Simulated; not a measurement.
# Single-point calculation of ThTl3

System: ThTl3 (4 atoms in the cell).
Method: DFT PBE, scalar-relativistic, plane waves, PAW, no spin polarisation.

The structure was built on a prototype by a generator; it need not be a known phase. Figures and captions count atoms from 1; the log counts them from 0 in places.

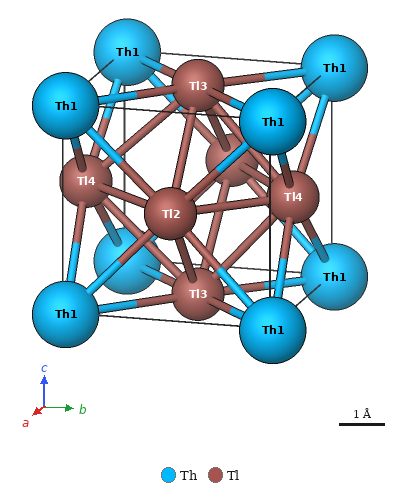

Fig. 1: The structure (ball-and-stick view of the cell of the calculation, seen slightly off an axis; atoms are numbered from 1 in the order of the input).

Summary:

```tsv
quantity	value
outcome	converged
space group (tolerance 0.01 Å)	Pm (6)
electrons treated	51
free energy	−47566.5905 eV
Fermi energy	12.574 eV
gap on the k-point mesh	none (metallic)
pressure	0.61 GPa
largest force (length of the vector)	0.681 eV/Å
hardware	4 threads of Intel Xeon @ 2.50GHz (Skylake/Cascade Lake), 12 GiB of memory available, shared host
wall time	20 s (CPU time 76 s)
peak memory	0.78 GiB
```

Spin–orbit coupling is left out, which matters for Th and Tl.

The input:
```yaml
crystal:
  lattice:
    - [4.8403911975, 0.0, 0.0]
    - [0.0, 4.8403911975, 0.0]
    - [0.0, 0.0, 4.8403911975]
  atoms:
    - { symbol: Th, position: [0.0290371852, 0.0217778889, 0.0] }
    - { symbol: Tl, position: [-0.0474341826, 0.5054253289, 0.5] }
    - { symbol: Tl, position: [0.5072337719, 0.5054253289, 0.0] }
    - { symbol: Tl, position: [0.5072337719, -0.035575637, 0.5] }
basis:
  ecutwfc: 420
kpoints:
  mp_grid: { grid: [8, 8, 8] }
hamiltonian:
  xc: pbe
scf:
  occupations: { method: gaussian, width: 0.15 }
output:
  forces: true
  stress: true
  eigenvalues: true
  write_density: true
  write_potential: true
  elf: true
  volumetric_format: npy
```

Launched with:
```bash
dft run input.yaml --threads 4 --pin off --max-ram 10240MiB --backend cpu --events-out ev --progress --plain --runs-dir out
```

The program's output:
```
Engine: dft, x86_64-unknown-linux-gnu
Pseudopotentials: kind: paw
Pseudopotential: Th, paw, valence charge 12, recommended cutoff 420 eV (normal), Th.paw
Pseudopotential: Tl, paw, valence charge 13, recommended cutoff 420 eV (normal), Tl.paw
Functional definition: PBE
  parameter kappa = 0.804
  parameter beta = 0.06672455060314922
  exchange = pbe_x(kappa = kappa, mu = beta*pi^2/3)
  correlation = pbe_c(beta = beta)
Crystal: 4 atoms, lattice volume = 113.407 Å³
Basis set: ecut = 420 eV, 2205 PW (Γ), exchange–correlation on 72×72×72 points (8 copies of the dense FFT grid, shifted against one another)
Bands: 31, of which v1, the nominal top of the filled ones, is band 26 counted from 1 (25 counted from 0)
Symmetry: 2 space group operations
Space group: Pm (ITA 6), of the structure as read, at distance tolerance 4.8e-5 Å
k-points: 170 of 512 (time reversal used)
Non-local potential: Th, projectors of the file, l = 0: 3, l = 1: 2, l = 2: 2, l = 3: 3
Non-local potential: Tl, projectors of the file, l = 0: 2, l = 1: 2, l = 2: 2, l = 3: 1
PAW form: soft (Blöchl's): semilocal exchange-correlation on the pseudo side does not see the compensation charge
PAW one-centre angular grid: Th, 590 points (default); XC on 64 Gauss nodes
PAW one-centre angular grid: Tl, 590 points (default); XC on 64 Gauss nodes
Initial density: superposition of atomic densities (neutral atoms: chi_scale 0, normalization atom), corrected by the library's trained network
Initial wavefunctions: pseudopotential atomic-orbital guess
Functional: x = pbe(κ = 0.804, μ = 0.2195149727645171), c = pbe(β = 0.06672455060314922)
SCF iter   1: F=—  HF=-47566.590877 eV  |F-HF|=—  |Δ(HF+E_count)|=         —  Δρ=2.00e-3  dr2=4.19e-3  ethr=1.77e-3  ⟨swp⟩=4.9  Hψ=20882  notcnv=0
preconditioner: auto → Kerker (q_TF=auto, 2.388 Å⁻¹)  [metal: Δε(μ)=0.010 eV  Ē_g=11.350 eV  σ=0.150 eV  W_gap=0.04  n_scr=26 (ndim 8)  ℏωp=24.4 eV  f_vac=0.000  D(μ)=3.10/eV (n_scr^D=18)]
SCF iter   2: F=—  HF=-47566.590275 eV  |F-HF|=—  |Δ(HF+E_count)|=   6.02e-4  Δρ=1.21e-3  dr2=1.93e-3  ethr=8.22e-6  ⟨swp⟩=2.0  Hψ=10277  notcnv=0
SCF iter   3: F=—  HF=-47566.590488 eV  |F-HF|=—  |Δ(HF+E_count)|=   2.13e-4  Δρ=1.77e-4  dr2=7.66e-5  ethr=3.79e-6  ⟨swp⟩=2.0  Hψ=6360  notcnv=0
SCF iter   4: F=—  HF=-47566.590481 eV  |F-HF|=—  |Δ(HF+E_count)|=   7.34e-6  Δρ=6.64e-5  dr2=8.82e-6  ethr=1.50e-7  ⟨swp⟩=2.2  Hψ=9069  notcnv=0
SCF iter   5: F=—  HF=-47566.590482 eV  |F-HF|=—  |Δ(HF+E_count)|=   5.37e-7  Δρ=2.08e-5  dr2=7.07e-7  ethr=1.73e-8  ⟨swp⟩=2.0  Hψ=6858  notcnv=0
SCF iter   6: F=-47566.590482 eV  HF=-47566.590482 eV  |F-HF|=1.42e-8  |Δ(HF+E_count)|=   2.35e-7  Δρ=6.35e-6  dr2=8.47e-8  ethr=1.96e-10  ⟨swp⟩=11.8  Hψ=41582  notcnv=0
SCF 1 converged in 6 iterations: F = -47566.590482 eV  dr2 = 8.47e-8
  greatest PAW one-centre occupation: 0.978 electrons in one spin orbital (limit 2), on the Th atom at site 0 (counted from 0), in its partial waves of l = 0
SCF converged after 6 iterations
Free energy (F): -47566.590482 eV
Harris-Foulkes:  -47566.590482 eV  (|F-HF|=1.42e-8)
Internal energy: -47566.555554 eV  (E = F + TS)
E sigma→0 (E₀):  -47566.573018 eV
Entropy (-TS):   -0.034928 eV (-8.732 meV/atom)
Fermi energy:    12.574413 eV
--- Per-component energies (eV) ---
  E_band       = 60.821786
  E_kinetic    = 1228.254670
  E_local      = -2908.318481  (includes V_loc(G=0)·N_el)
  E_nonlocal   = 1108.145371
  E_hartree    = 1053.504321
  E_xc         = -1079.563391
  E_vxc        = -602.927599  (∫ρ·V_xc dr)
  E_paw        = -42545.208211  (= ΣΔE_a)
  E_vpaw       = -871.338361  (= ΣTr[D̂ρ^β])
  E_aug_tail   = 0.000100  (compensation charges beyond the density's cutoff)
  E_ewald      = -4423.369934
  E_smearing   = -0.034928  (= −TS)
  E_closure    = 0.000000  (closes the sum)
  Σ components = -47566.590482   (vs F -47566.590482, Δ=0.00e0)
--- Forces (eV/Å), atoms counted from 1 ---
  atom   1  Th    -0.39510996    -0.27500036     0.00000000
  atom   2  Tl     0.66136206    -0.16378452     0.00000000
  atom   3  Tl    -0.09477583    -0.06386099     0.00000000
  atom   4  Tl    -0.17151290     0.50261622     0.00000000
  max |Σ_I F_I| component: 3.66e-5 eV/Å
--- Stress (GPa, compression-positive) ---
        0.921247      -0.583111       0.000000
       -0.583111       0.694340       0.000000
        0.000000       0.000000       0.220962
  P = ⅓ Tr σ = 0.6122 GPa (6.122 kbar)
--- Band table (eV; the first three rows and the last of 170) ---
  k-point 0: bands = ["-27.7217", "-5.5717", "-5.5680", "-5.5672", "0.6316", "0.6515", "0.6810", "0.6933", "0.8794", "0.8916", "1.1270", "1.1271", "1.1615", "1.3149", "1.3382", "1.5335", "1.5696", "1.5950", "1.5958", "2.8978", "8.2656", "8.3454", "11.3474", "11.3543", "11.3600", "13.3211", "13.3380", "13.3600", "14.0554", "14.4589", "14.4825"]
  k-point 1: bands = ["-27.7214", "-5.5889", "-5.5728", "-5.5688", "0.6420", "0.6697", "0.7110", "0.7219", "0.8910", "0.9154", "1.0998", "1.1563", "1.1732", "1.2953", "1.3375", "1.5130", "1.5372", "1.5545", "1.6037", "3.0349", "7.8604", "8.3904", "11.2891", "11.3362", "11.6197", "13.0357", "13.2325", "13.2764", "14.0514", "14.3102", "14.3176"]
  k-point 2: bands = ["-27.7209", "-5.6371", "-5.5769", "-5.5726", "0.6663", "0.7260", "0.7907", "0.8040", "0.9200", "0.9807", "1.0724", "1.1854", "1.1993", "1.2374", "1.3348", "1.4321", "1.4504", "1.4912", "1.6029", "3.4345", "6.9475", "8.5222", "11.2558", "11.2632", "12.0822", "12.3927", "13.1295", "13.1395", "14.0397", "14.2329", "14.2361"]
  k-point 169: bands = ["-27.7181", "-5.6411", "-5.6373", "-5.6361", "0.7527", "0.7647", "0.8020", "0.8596", "0.9170", "0.9877", "0.9877", "1.1417", "1.2112", "1.2191", "1.2224", "1.2374", "1.5175", "1.5182", "1.5735", "6.3693", "6.4710", "6.6059", "9.4387", "11.1515", "11.1746", "11.2020", "13.9372", "13.9510", "13.9689", "14.0517", "14.0548"]
```

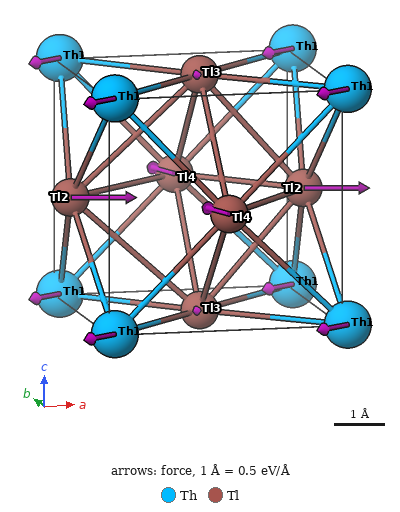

Fig. 2: Forces on the atoms as pink arrows (ball-and-stick view of the cell of the calculation, seen slightly off an axis; atoms are numbered from 1 in the order of the input). The largest act on Tl2 (0.68 eV/Å); Tl4 (0.53 eV/Å); Th1 (0.48 eV/Å). The geometry is not a stationary point of this energy.

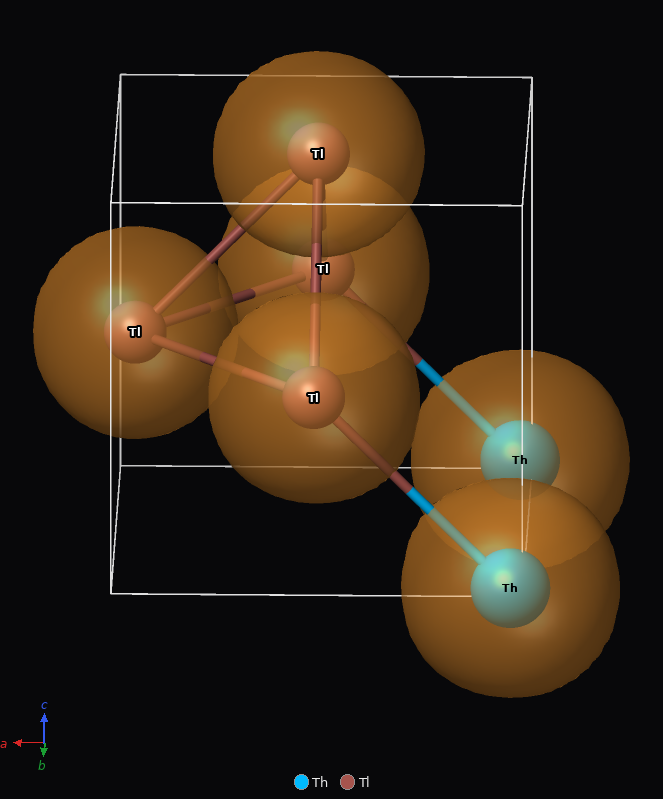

Fig. 3: Isosurface of the valence pseudo-density at 0.3 e/Å³ (orange), seen at an oblique angle. Sticks mark near contacts. The outline is the cell set on symmetry axes. At this value the density breaks into separate islands; it holds about 75 % of the electrons treated as valence (semicore included). It is pinched off along the Tl–Tl (3.10 Å), Th–Tl (3.29 Å), Tl–Tl (3.24 Å) and Tl–Tl (3.29 Å) contacts. On the grid the lowest density along these lines, outside the cores, is 0.2 e/Å³ (Tl–Tl, 3.10 Å), 0.19 e/Å³ (Th–Tl, 3.29 Å), 0.17 e/Å³ (Tl–Tl, 3.24 Å) and 0.16 e/Å³ (Tl–Tl, 3.29 Å). The fields are those of the smooth PAW valence density.

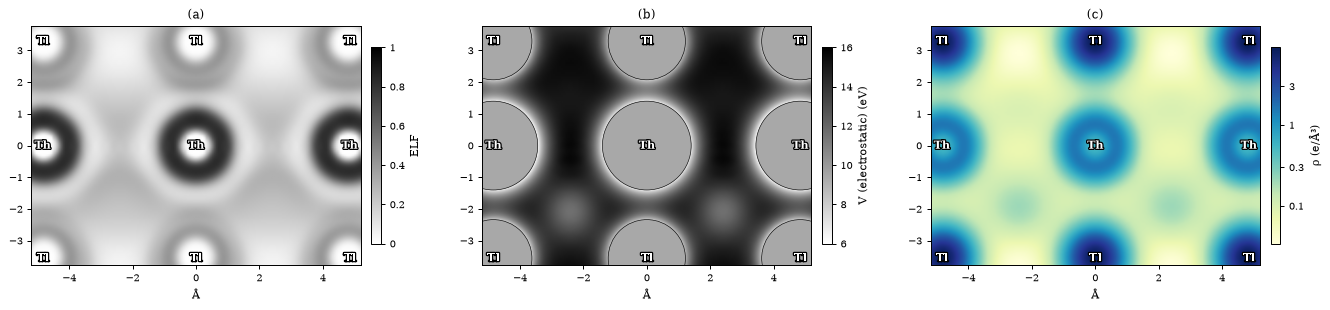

Fig. 4: (a) ELF; (b) electrostatic potential energy of an electron; (c) valence pseudo-density on the (101̄) plane of the conventional cell. Grey discs, where drawn, cover atomic cores. The section cuts through Th and Tl sites. Th–Tl (3.29 Å): ρ at the midpoint is about 0.19 e/Å³; the ELF is about 0.25 at the midpoint (no localised pair between them). Away from the nuclei the density in this plane falls to 0.03 e/Å³ at its lowest. The strong features right at Th lie inside the PAW spheres (semicore, d or f shells) and say nothing about bonding. Outside the cores the potential energy rises away from the atoms and is highest about 2.3 Å from the nearest atoms; outside the discs it spans about 9 eV, and its zero is arbitrary.
